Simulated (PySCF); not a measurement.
**Excited-state calculation, with input and output: C$_{2}$H$_{7}$GeNO**

C$_{2}$H$_{7}$GeNO, computed with TDDFT TPSS/pcseg-1, vertical, gas phase, core orbitals frozen in the response (PySCF 2.14.0).

The run did not end well. The geometry comes from this level: GFN2-xTB.

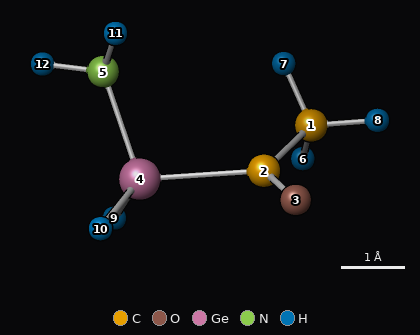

**Figure 1.** The structure as given in the input (ball-and-stick view, seen at a tilt; atoms are numbered from 1 in the order of the input). Sticks mark near contacts.

### The input
```
{"job": {"kind": "uv", "xc": "TPSS", "basis": "pcseg-1", "nstates": 6, "ntriplets": 2, "tda": false, "scf": {"diis": false, "max_cycle": 52}}, "charge": 0, "multiplicity": 1}
C     -1.651843     0.307628     0.789053
C     -0.987038    -0.652815    -0.144657
O     -1.579035    -1.339178    -0.936898
Ge     1.020693    -0.720823    -0.039708
N      1.581537     0.986530    -0.350112
H     -1.413311     0.012984     1.810588
H     -1.222346     1.295375     0.625662
H     -2.730183     0.331672     0.646907
H      1.565298    -1.016907     1.336472
H      1.551676    -1.761404    -1.006668
H      1.296245     1.394661    -1.230498
H      2.569507     1.161592    -0.232011
```

The first line tells a small driver script what to run in PySCF; the rest is the geometry in Å.

Machine: 1 CPU thread, shared host.

Command:
```bash
OMP_NUM_THREADS=1 python <driver script> task.json out
```

### What the program printed
```
final grid: 95264 points
cycle   1  E = -2286.9570103581  dE = -1.724e-01  |g| = 8.931e-01  |ddm| = 3.515e+00
cycle   2  E = -2285.8378835164  dE =  1.119e+00  |g| = 2.375e+00  |ddm| = 3.573e+00
cycle   3  E = -2284.1617290610  dE =  1.676e+00  |g| = 3.595e+00  |ddm| = 4.999e+00
cycle   4  E = -2271.9625686585  dE =  1.220e+01  |g| = 5.315e+00  |ddm| = 1.310e+01
cycle   5  E = -2153.6355549017  dE =  1.183e+02  |g| = 1.573e+01  |ddm| = 2.567e+01
cycle   6  E = -2209.1392613675  dE = -5.550e+01  |g| = 8.966e+00  |ddm| = 6.126e+01
cycle   7  E = -1906.2056166958  dE =  3.029e+02  |g| = 1.639e+01  |ddm| = 6.408e+01
cycle   8  E = -2200.1389905088  dE = -2.939e+02  |g| = 8.074e+00  |ddm| = 5.428e+01
cycle   9  E = -1846.2567046683  dE =  3.539e+02  |g| = 1.733e+01  |ddm| = 5.555e+01
cycle  10  E = -2102.6494014931  dE = -2.564e+02  |g| = 1.117e+01  |ddm| = 4.774e+01
cycle  11  E = -1827.9906641083  dE =  2.747e+02  |g| = 1.733e+01  |ddm| = 4.794e+01
cycle  12  E = -2101.5785165699  dE = -2.736e+02  |g| = 1.125e+01  |ddm| = 4.828e+01
cycle  13  E = -1828.1290900510  dE =  2.734e+02  |g| = 1.729e+01  |ddm| = 4.828e+01
cycle  14  E = -2101.5325471914  dE = -2.734e+02  |g| = 1.126e+01  |ddm| = 4.831e+01
cycle  15  E = -1828.1289620068  dE =  2.734e+02  |g| = 1.729e+01  |ddm| = 4.830e+01
cycle  16  E = -2101.5296977627  dE = -2.734e+02  |g| = 1.126e+01  |ddm| = 4.831e+01
cycle  17  E = -1828.1286908479  dE =  2.734e+02  |g| = 1.729e+01  |ddm| = 4.831e+01
cycle  18  E = -2101.5295186683  dE = -2.734e+02  |g| = 1.126e+01  |ddm| = 4.831e+01
cycle  19  E = -1828.1286655114  dE =  2.734e+02  |g| = 1.729e+01  |ddm| = 4.831e+01
cycle  20  E = -2101.5295074327  dE = -2.734e+02  |g| = 1.126e+01  |ddm| = 4.831e+01
cycle  21  E = -1828.1286636590  dE =  2.734e+02  |g| = 1.729e+01  |ddm| = 4.831e+01
cycle  22  E = -2101.5295067294  dE = -2.734e+02  |g| = 1.126e+01  |ddm| = 4.831e+01
cycle  23  E = -1828.1286635347  dE =  2.734e+02  |g| = 1.729e+01  |ddm| = 4.831e+01
cycle  24  E = -2101.5295066854  dE = -2.734e+02  |g| = 1.126e+01  |ddm| = 4.831e+01
cycle  25  E = -1828.1286635266  dE =  2.734e+02  |g| = 1.729e+01  |ddm| = 4.831e+01
cycle  26  E = -2101.5295066826  dE = -2.734e+02  |g| = 1.126e+01  |ddm| = 4.831e+01
cycle  27  E = -1828.1286635261  dE =  2.734e+02  |g| = 1.729e+01  |ddm| = 4.831e+01
cycle  28  E = -2101.5295066825  dE = -2.734e+02  |g| = 1.126e+01  |ddm| = 4.831e+01
cycle  29  E = -1828.1286635261  dE =  2.734e+02  |g| = 1.729e+01  |ddm| = 4.831e+01
cycle  30  E = -2101.5295066825  dE = -2.734e+02  |g| = 1.126e+01  |ddm| = 4.831e+01
cycle  31  E = -1828.1286635261  dE =  2.734e+02  |g| = 1.729e+01  |ddm| = 4.831e+01
cycle  32  E = -2101.5295066825  dE = -2.734e+02  |g| = 1.126e+01  |ddm| = 4.831e+01
cycle  33  E = -1828.1286635261  dE =  2.734e+02  |g| = 1.729e+01  |ddm| = 4.831e+01
cycle  34  E = -2101.5295066825  dE = -2.734e+02  |g| = 1.126e+01  |ddm| = 4.831e+01
cycle  35  E = -1828.1286635261  dE =  2.734e+02  |g| = 1.729e+01  |ddm| = 4.831e+01
cycle  36  E = -2101.5295066825  dE = -2.734e+02  |g| = 1.126e+01  |ddm| = 4.831e+01
cycle  37  E = -1828.1286635261  dE =  2.734e+02  |g| = 1.729e+01  |ddm| = 4.831e+01
cycle  38  E = -2101.5295066825  dE = -2.734e+02  |g| = 1.126e+01  |ddm| = 4.831e+01
cycle  39  E = -1828.1286635261  dE =  2.734e+02  |g| = 1.729e+01  |ddm| = 4.831e+01
cycle  40  E = -2101.5295066825  dE = -2.734e+02  |g| = 1.126e+01  |ddm| = 4.831e+01
cycle  41  E = -1828.1286635261  dE =  2.734e+02  |g| = 1.729e+01  |ddm| = 4.831e+01
cycle  42  E = -2101.5295066825  dE = -2.734e+02  |g| = 1.126e+01  |ddm| = 4.831e+01
cycle  43  E = -1828.1286635261  dE =  2.734e+02  |g| = 1.729e+01  |ddm| = 4.831e+01
cycle  44  E = -2101.5295066825  dE = -2.734e+02  |g| = 1.126e+01  |ddm| = 4.831e+01
cycle  45  E = -1828.1286635261  dE =  2.734e+02  |g| = 1.729e+01  |ddm| = 4.831e+01
cycle  46  E = -2101.5295066825  dE = -2.734e+02  |g| = 1.126e+01  |ddm| = 4.831e+01
cycle  47  E = -1828.1286635261  dE =  2.734e+02  |g| = 1.729e+01  |ddm| = 4.831e+01
cycle  48  E = -2101.5295066825  dE = -2.734e+02  |g| = 1.126e+01  |ddm| = 4.831e+01
cycle  49  E = -1828.1286635261  dE =  2.734e+02  |g| = 1.729e+01  |ddm| = 4.831e+01
cycle  50  E = -2101.5295066825  dE = -2.734e+02  |g| = 1.126e+01  |ddm| = 4.831e+01
cycle  51  E = -1828.1286635261  dE =  2.734e+02  |g| = 1.729e+01  |ddm| = 4.831e+01
cycle  52  E = -2101.5295066825  dE = -2.734e+02  |g| = 1.126e+01  |ddm| = 4.831e+01
SCF not converged, last energy = -2101.5295066825
```

### What the run reported

| quantity | value |
| --- | --- |
| outcome | not converged |
| total energy | −2101.529507 hartree |
| HOMO | −114.29 eV |
| LUMO | −111.59 eV |
| dipole moment | 300.18 D |
| wall time | 52 s |
| peak memory | 0.53 GiB |

### What went wrong

Some settings of this run were drawn to be unusual or wrong. The run did not converge. At least one of its steps failed, so the values that rest on that step are not results. Spin–orbit coupling is left out, which matters for the heavy atoms.

Hardware used: one thread of Arm Neoverse V1. The machine was shared with other jobs.
